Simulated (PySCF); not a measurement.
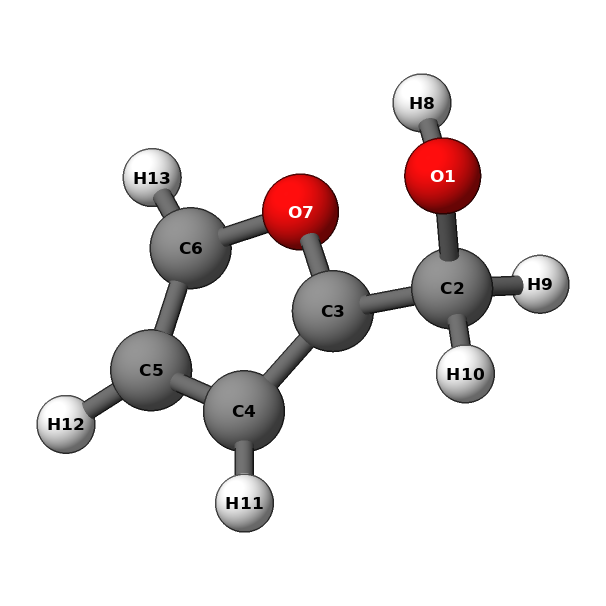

Computed geometry: PBE0-D3(BJ)/def2-SVP optimisation. No frequency run is at hand to confirm it as a minimum. Properties computed with GIAO PBE0/pcSseg-1 NMR shielding, non-relativistic, gas phase (PySCF 2.14.0). Principal shieldings σ11 ≤ σ22 ≤ σ33, span Ω = σ33 − σ11, skew κ = 3(σiso − σ22)/Ω.

**Which C atom has the most anisotropic shielding?**

C5, with a span of 177 ppm.

Give the shielding tensors of the C atoms.

```
atom    σ11    σ22    σ33   σiso      Ω      κ
  C2  102.4  112.8  157.8  124.3   55.4   0.63
  C3  −51.2   26.2  100.7   25.2  151.8  −0.02
  C4   −5.6   68.3  155.4   72.7  161.0   0.08
  C5  −19.2   65.8  158.0   68.2  177.2   0.04
  C6  −41.9   50.6  106.7   38.5  148.6  −0.24
```

Shieldings and span in ppm.

The PBE0/pcSseg-1 NMR shielding run behind this (13 atoms in its input) needed 11 s (wall time) on one thread (processor not recorded).
